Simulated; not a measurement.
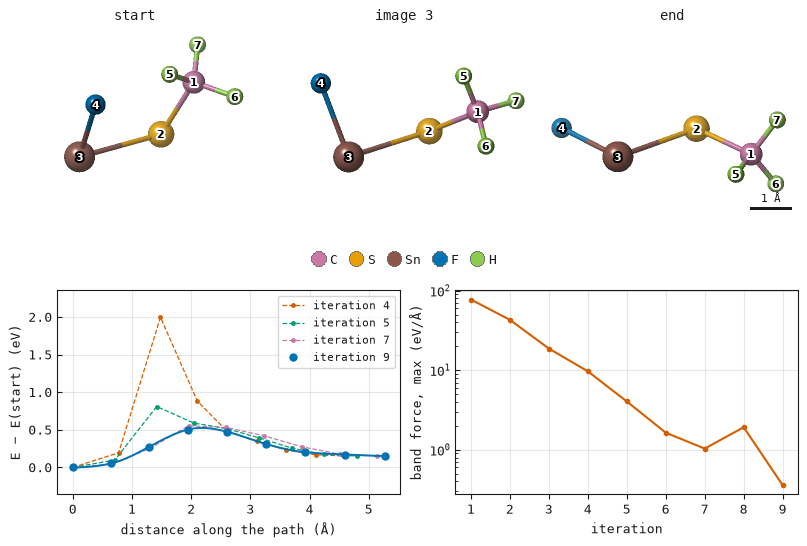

NEB run on CH3FSSn. Images are numbered from 0 (start) to 8 (end). The plot follows the band through its iterations. Style: ball-and-stick. Shown from a free direction.

All numbers below come from an electronic-structure code, RKS PBE/def2-SVP. Run with 7 movable images; climbing image; force threshold 0.5 eV/Å; iteration limit 50; starting path through a guess of the saddle point.

> Judge this run.

The run met only a loose threshold, so the barrier can't be trusted yet. The band converged in 9 iterations. The largest component of the band force went from 78 to 0.36 eV/Å. The climbing image converged on the top of the path. Its curvatures weren't checked. The force threshold is so loose that the height of the top is at best an upper bound. The first iteration put the highest image at 21.99 eV. The highest point, image 3, lies 0.50 eV above the start and 0.35 eV above the end; the end is at +0.15 eV relative to the start.

Run time: the PBE/def2-SVP path search behind this (7 atoms in its input) took 3.2 min of wall time on one thread of Intel Xeon Platinum 8259CL (Skylake/Cascade Lake), with a peak memory of 0.15 GiB. The host was shared, so the time is rough. The program was a development build.
